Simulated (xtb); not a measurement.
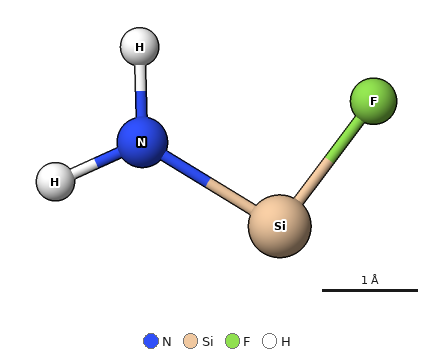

Fig. 1: The structure as given in the input (ball-and-stick view, seen on its broad side). Bond lengths as drawn: F–Si 1.65 Å, H–N 1.00 to 1.01 Å and N–Si 1.70 Å.

Run report: SiNH$_{2}$F, molecular dynamics

System: SiNH$_{2}$F, SMILES N[Si]F.
Method: GFN2-xTB (xtb 6.7.1).

The geometry was optimised with GFN2-xTB.

## Input (geom.xyz)
```
5

N     -0.424823     0.222909    -0.325979
Si     0.118941    -1.160406     0.507146
F      1.552992    -0.495931     0.973877
H      0.110736     1.078289    -0.395326
H     -1.307946     0.281540    -0.801118
```

## File xcontrol
```
$chrg 0
$spin 0
$md
   temp=300
   time=0.2
   step=1
   dump=20
   hmass=1
   shake=0
   nvt=false
$end
```

Hardware: 1 thread of Intel Xeon @ 2.70GHz, 189 GiB of memory available, shared host.

Run as:
```bash
xtb geom.xyz --gfn2 --md --input xcontrol > geom.out
```

## Log
```
* xtb version 6.7.1
   ID    Z sym.   atoms
    1    7 N      1
    2   14 Si     2
    3    9 F      3
    4    1 H      4, 5

           -------------------------------------------------
          |                Calculation Setup                |
           -------------------------------------------------

          program call               : xtb geom.xyz --gfn2 --md --input xcontrol
          coordinate file            : geom.xyz
          omp threads                :                     1

           -------------------------------------------------
          |                 G F N 2 - x T B                 |
           -------------------------------------------------

      * Hamiltonian:
        H0-scaling (s, p, d)           1.850000    2.230000    2.230000
        zeta-weighting                 0.500000
      * Dispersion:
        s8                             2.700000
        a1                             0.520000
        a2                             5.000000
        s9                             5.000000
      * Repulsion:
        kExp                           1.500000    1.000000
        rExp                           1.000000
      * Coulomb:
        alpha                          2.000000
        third order                    shell-resolved
        anisotropic                    true
        a3                             3.000000
        a5                             4.000000
        cn-shift                       1.200000
        cn-exp                         4.000000
        max-rad                        5.000000

          ...................................................
          :                      SETUP                      :
          :.................................................:
          :  # basis functions                  20          :
          :  # atomic orbitals                  19          :
          :  # shells                            9          :
          :  # electrons                        18          :
          :  max. iterations                   250          :
          :  Hamiltonian                  GFN2-xTB          :
          :  restarted?                      false          :
          :  GBSA solvation                  false          :
          :  PC potential                    false          :
          :  electronic temp.          300.0000000     K    :
          :  accuracy                    1.0000000          :
          :  -> integral cutoff          0.2500000E+02      :
          :  -> integral neglect         0.1000000E-07      :
          :  -> SCF convergence          0.1000000E-05 Eh   :
          :  -> wf. convergence          0.1000000E-03 e    :
          :  Broyden damping             0.4000000          :
          :  net charge                          0          :
          :  unpaired electrons                  0          :
          ...................................................

 iter      E             dE          RMSdq      gap      omega  full diag
   1    -10.4596068 -0.104596E+02  0.936E+00    3.35       0.0  T
   2    -10.4894453 -0.298385E-01  0.634E+00    3.65       1.0  T
   3    -10.4978012 -0.835590E-02  0.414E+00    3.50       1.0  T
   4    -10.4981079 -0.306682E-03  0.156E+00    3.49       1.0  T
   5    -10.4986079 -0.500065E-03  0.522E-01    3.65       1.0  T
   6    -10.4994441 -0.836187E-03  0.205E-01    3.62       1.0  T
   7    -10.4994326  0.115491E-04  0.110E-01    3.64       1.0  T
   8    -10.4994642 -0.316492E-04  0.223E-02    3.63       2.0  T
   9    -10.4994648 -0.601242E-06  0.901E-03    3.63       5.0  T
  10    -10.4994648 -0.296767E-08  0.464E-03    3.63       9.6  T
  11    -10.4994649 -0.668876E-07  0.363E-04    3.63     123.2  T
  12    -10.4994649  0.190408E-10  0.182E-04    3.63     246.1  T

   *** convergence criteria satisfied after 12 iterations ***

         #    Occupation            Energy/Eh            Energy/eV
      -------------------------------------------------------------
         1        2.0000           -0.7922653             -21.5586
       ...           ...                  ...                  ...
         3        2.0000           -0.5566542             -15.1473
         4        2.0000           -0.5100051             -13.8779
         5        2.0000           -0.4758924             -12.9497
         6        2.0000           -0.4702598             -12.7964
         7        2.0000           -0.4582249             -12.4689
         8        2.0000           -0.3881681             -10.5626
         9        2.0000           -0.3520547              -9.5799 (HOMO)
        10                         -0.2186443              -5.9496 (LUMO)
        11                         -0.1586925              -4.3182
        12                         -0.0969953              -2.6394
        13                          0.0132780               0.3613
        14                          0.0364861               0.9928
       ...                                ...                  ...
        19                          0.7775358              21.1578
      -------------------------------------------------------------
                  HL-Gap            0.1334104 Eh            3.6303 eV
             Fermi-level           -0.2853495 Eh           -7.7648 eV

 SCC (total)                   0 d,  0 h,  0 min,  0.005 sec
 SCC setup                      ...        0 min,  0.000 sec (  2.292%)
 Dispersion                     ...        0 min,  0.000 sec (  0.700%)
 classical contributions        ...        0 min,  0.000 sec (  0.332%)
 integral evaluation            ...        0 min,  0.001 sec ( 16.172%)
 iterations                     ...        0 min,  0.003 sec ( 55.223%)
 molecular gradient             ...        0 min,  0.001 sec ( 22.277%)
 printout                       ...        0 min,  0.000 sec (  2.799%)

         :::::::::::::::::::::::::::::::::::::::::::::::::::::
         ::                     SUMMARY                     ::
         :::::::::::::::::::::::::::::::::::::::::::::::::::::
         :: total energy             -10.434463598558 Eh    ::
         :: gradient norm              0.000012347885 Eh/a0 ::
         :: HOMO-LUMO gap              3.630281645093 eV    ::
         ::.................................................::
         :: SCC energy               -10.499464855107 Eh    ::
         :: -> isotropic ES            0.030180303604 Eh    ::
         :: -> anisotropic ES         -0.001341963512 Eh    ::
         :: -> anisotropic XC         -0.003904027723 Eh    ::
         :: -> dispersion             -0.001791426594 Eh    ::
         :: repulsion energy           0.065001256549 Eh    ::
         :: add. restraining           0.000000000000 Eh    ::
         :: total charge               0.000000000000 e     ::
         :::::::::::::::::::::::::::::::::::::::::::::::::::::

           -------------------------------------------------
          |                Property Printout                |
           -------------------------------------------------

    * Orbital Energies and Occupations

         #    Occupation            Energy/Eh            Energy/eV
      -------------------------------------------------------------
         1        2.0000           -0.7922653             -21.5586
         2        2.0000           -0.6223978             -16.9363
         3        2.0000           -0.5566542             -15.1473
         4        2.0000           -0.5100051             -13.8779
         5        2.0000           -0.4758924             -12.9497
         6        2.0000           -0.4702598             -12.7964
         7        2.0000           -0.4582249             -12.4689
         8        2.0000           -0.3881681             -10.5626
         9        2.0000           -0.3520547              -9.5799 (HOMO)
        10                         -0.2186443              -5.9496 (LUMO)
        11                         -0.1586925              -4.3182
        12                         -0.0969953              -2.6394
        13                          0.0132780               0.3613
        14                          0.0364861               0.9928
        15                          0.0560355               1.5248
        16                          0.1042110               2.8357
        17                          0.2550935               6.9414
        18                          0.5691126              15.4863
        19                          0.7775358              21.1578
      -------------------------------------------------------------
                  HL-Gap            0.1334104 Eh            3.6303 eV
             Fermi-level           -0.2853495 Eh           -7.7648 eV

     #   Z          covCN         q      C6AA      α(0)
     1   7 N        2.541    -0.397    30.310     8.176
     2  14 Si       1.525     0.433   187.326    29.176
     3   9 F        0.704    -0.322    12.591     4.190
     4   1 H        0.860     0.159     1.342     1.815
     5   1 H        0.861     0.127     1.570     1.963

 Mol. C6AA /au·bohr⁶  :        603.702479
 Mol. C8AA /au·bohr⁸  :      26100.751341
 Mol. α(0) /au        :         45.318601

Wiberg/Mayer (AO) data.
largest (>0.10) Wiberg bond orders for each atom

 ---------------------------------------------------------------------------
     #   Z sym  total        # sym  WBO       # sym  WBO       # sym  WBO
 ---------------------------------------------------------------------------
     1   7 N    3.255 --     2 Si   1.292     5 H    0.979     4 H    0.949
     2  14 Si   2.403 --     1 N    1.292     3 F    1.087
     3   9 F    1.127 --     2 Si   1.087
     4   1 H    0.975 --     1 N    0.949
     5   1 H    0.984 --     1 N    0.979
 ---------------------------------------------------------------------------

Topologies differ in total number of bonds
Writing topology from bond orders to xtbtopo.mol

molecular dipole:
                 x           y           z       tot (Debye)
 q only:       -0.811      -0.424      -0.245
   full:       -0.667       0.250      -0.442       2.131
molecular quadrupole (traceless):
                xx          xy          yy          xz          yz          zz
 q only:       -3.209       1.062       3.772      -2.091      -0.893      -0.564
  q+dip:       -2.113       0.292       1.976      -1.553      -0.349       0.137
   full:       -1.801      -0.774       0.519      -1.729       0.289       1.283

           -------------------------------------------------
          | TOTAL ENERGY              -10.434463598558 Eh   |
          | GRADIENT NORM               0.000012347885 Eh/α |
          | HOMO-LUMO GAP               3.630281645093 eV   |
           -------------------------------------------------
           -------------------------------------------------
          |               Molecular Dynamics                |
           -------------------------------------------------
 trajectories on xtb.trj or xtb.trj.<n>

 MD time /ps        :    0.20
 dt /fs             :    1.00
 SCC accuracy       :    2.00
 temperature /K     :  300.00
 max steps          :   200
 block length (av.) :  5000
 dumpstep(trj) /fs  :   20.00    20
 dumpstep(coords)/fs: 1000.00  1000
 H atoms mass (amu) :     1
 # deg. of freedom  :    15
 SHAKE off
         time (ps)    <Epot>      Ekin   <T>   T     Etot       error
      0    0.00      0.00000   0.0314    0.    0.   -10.40311    0.0000
 average properties
 Epot               :  -10.368823701770767
 Epot (accurate SCC):  -10.420758625984998
 Ekin               :   1.0224199121037891E-002
 Etot               :  -10.358599502649728
 T                  :   430.47330321999010
 normal exit of md()

------------------------------------------------------------------------
------------------------------------------------------------------------
 total:
 *  cpu-time:     0 d,  0 h,  0 min,  0.651 sec
 * ratio c/w:     0.992 speedup
 SCF:
 *  cpu-time:     0 d,  0 h,  0 min,  0.005 sec
 * ratio c/w:     1.000 speedup
 MD:
 *  cpu-time:     0 d,  0 h,  0 min,  0.626 sec
 * ratio c/w:     0.999 speedup
```

## Standard error
```
normal termination of xtb
```

## Trajectory as extended XYZ (Å, eV, eV/Å), 10 frames, from step=0 to step=9
```
5
Properties=species:S:1:pos:R:3 step=0 time_fs=0.0 energy=-283.93622
N    -0.4248    0.2229   -0.3260
Si    0.1189   -1.1604    0.5071
F     1.5530   -0.4959    0.9739
H     0.1107    1.0783   -0.3953
H    -1.3079    0.2815   -0.8011
5
Properties=species:S:1:pos:R:3 step=1 time_fs=20.0 energy=-283.67406
N    -0.4348    0.2253   -0.3398
Si    0.1379   -1.1617    0.4837
F     1.5355   -0.4935    1.0238
H     0.1075    0.7848   -0.9914
H    -1.2601    0.7245   -0.0017
5
Properties=species:S:1:pos:R:3 step=2 time_fs=40.0 energy=-283.51651
N    -0.5256    0.2142   -0.3780
Si    0.1159   -1.1619    0.4590
F     1.6198   -0.4896    1.0814
H     0.1946    0.6479   -0.9936
H    -1.0590    0.9490    0.1356
5
Properties=species:S:1:pos:R:3 step=3 time_fs=60.0 energy=-283.54172
N    -0.5230    0.1987   -0.3974
Si    0.1735   -1.1094    0.4877
F     1.5479   -0.5528    1.0528
H     0.0629    0.7939   -1.0145
H    -1.2170    0.7468    0.1659
5
Properties=species:S:1:pos:R:3 step=4 time_fs=80.0 energy=-283.73343
N    -0.4865    0.2362   -0.3597
Si    0.1170   -1.1310    0.4939
F     1.6170   -0.5313    1.0407
H     0.1236    0.9738   -0.7800
H    -1.5115    0.2391   -0.5426
5
Properties=species:S:1:pos:R:3 step=5 time_fs=100.0 energy=-283.69450
N    -0.4679    0.2266   -0.3240
Si    0.1050   -1.1380    0.5336
F     1.5838   -0.5148    0.9587
H     0.0107    1.1400   -0.0749
H    -0.6929    0.0897   -1.3067
5
Properties=species:S:1:pos:R:3 step=6 time_fs=120.0 energy=-283.53720
N    -0.4296    0.2318   -0.3446
Si    0.0984   -1.1627    0.5704
F     1.5598   -0.4962    0.9069
H    -0.3147    1.1431    0.1795
H    -0.2655    0.3547   -1.3194
5
Properties=species:S:1:pos:R:3 step=7 time_fs=140.0 energy=-283.51374
N    -0.4702    0.2032   -0.3319
Si    0.0720   -1.1410    0.5405
F     1.6356   -0.5042    0.9484
H    -0.3548    1.2067    0.0445
H    -0.3529    0.2347   -1.3103
5
Properties=species:S:1:pos:R:3 step=8 time_fs=160.0 energy=-283.62762
N    -0.5580    0.2210   -0.3560
Si    0.1570   -1.0967    0.5311
F     1.5911   -0.5781    0.9976
H    -0.0644    1.1849   -0.3373
H    -0.9576    0.1700   -1.2646
5
Properties=species:S:1:pos:R:3 step=9 time_fs=180.0 energy=-283.63556
N    -0.4887    0.2090   -0.3438
Si    0.1261   -1.1065    0.4731
F     1.6180   -0.5507    1.0588
H    -0.1382    1.0502   -0.9039
H    -1.4958    0.2258   -0.4002
```

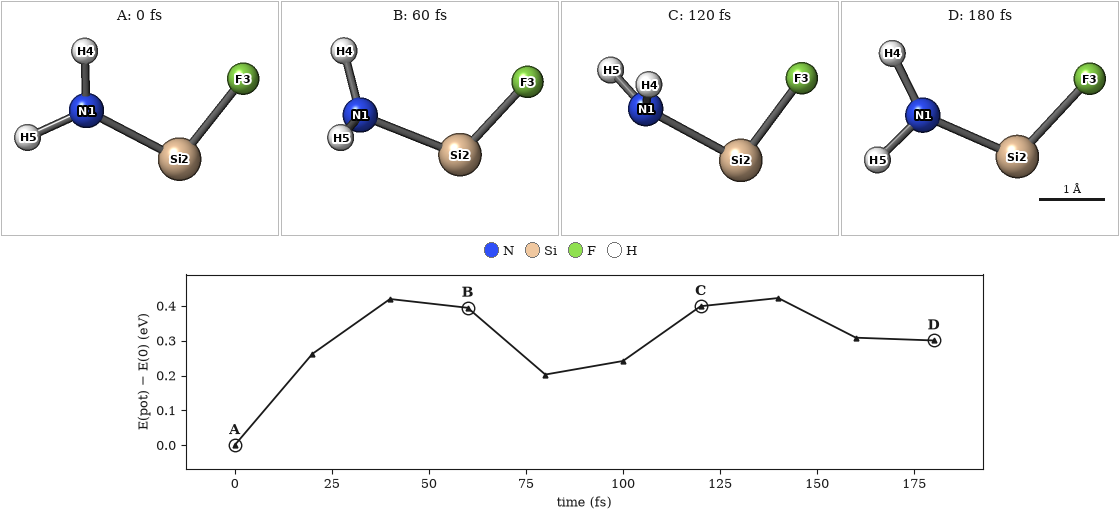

Fig. 2: Frames of the molecular dynamics (ball-and-stick, seen at a tilt) above the curves, on which the letters mark them. The trajectory kept here has 10 frames over 180 fs. The potential energy ends 0.301 eV above its first value. After an unweighted best fit of the last frame on the first, the root-mean-square displacement is 0.25 Å.

## Results in brief

```csv
quantity,value
outcome,finished
trajectory,"10 frames kept, 180 fs"
electrons treated,18
potential energy (first step),−10.434464 hartree
dispersion energy (first step),−0.001791 hartree
basis functions (first step),20
wall time,0.7 s
peak memory,0.07 GiB
```

Settings chosen away from the usual ones: method = gfn2-xtb; task = md; geo = {"prev": "A"}; x = {"md_temperature": 300, "md_time": 0.2, "time_step": 1, "md_dump": 20, "hydrogen_mass": 1, "shake": 0, "nvt": "false"}. So short a trajectory is not equilibrated.
